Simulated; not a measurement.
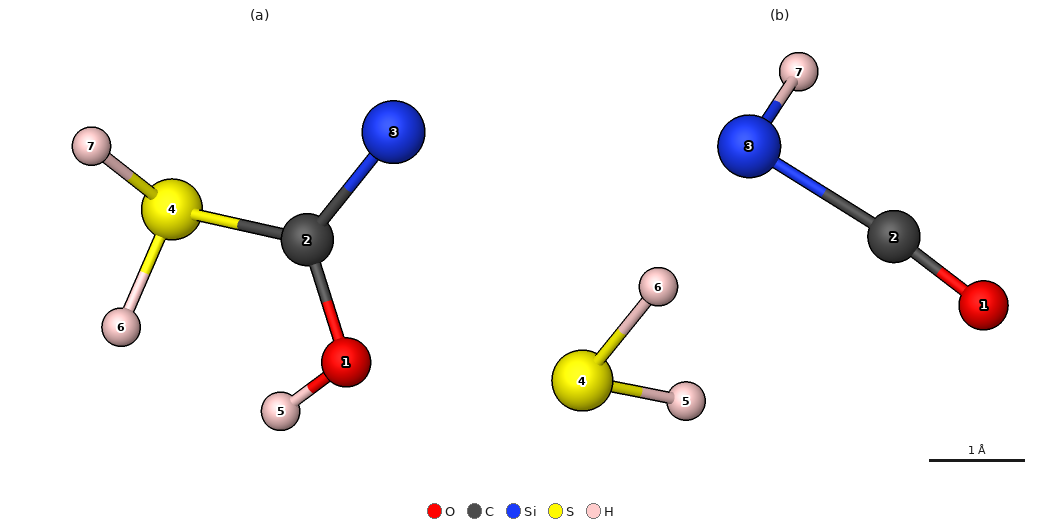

The structure of CH3OSSi (charge −1) before (left) and after (right) a relaxation, at one scale.

The picture is a ball-and-stick view, seen at a tilt.



Level of theory: RKS PBE-D4/def2-SVPD. (force threshold 0.03 eV/Å; at most 250 steps)

> Summarise the run.

The energy falls by 5.434 eV in 63 accepted moves (65 points after the start). The largest force component goes from 3 to 0.02 eV/Å. The line search rejected the trial steps at points 28, 61 of the run, counted from 0. The largest moves after the best rigid fit, 2.14 Å, are those of S4 and H7. By element the largest moves are S 2.14 Å, H 2.13 Å, Si 1.74 Å, O 1.50 Å, C 0.94 Å. Some distances before and after: O1–H5 0.969 → 4.274 Å, S4–H7 1.360 → 4.032 Å, C2–S4 1.908 → 4.067 Å, Si3–H6 3.990 → 2.060 Å. New bonds form, among them: S4–H5 (2.57 → 1.36 Å), Si3–H7 (3.40 → 1.54 Å). Bonds break, among them: C2–S4 (1.91 → 4.07 Å), O1–H5 (0.97 → 4.27 Å), S4–H7 (1.36 → 4.03 Å). Bond angles that change, for instance: O1–C2–Si3 116.9° → 172.1°. The run took 2.3 min on 2 threads of Arm Neoverse V2 (shared host).
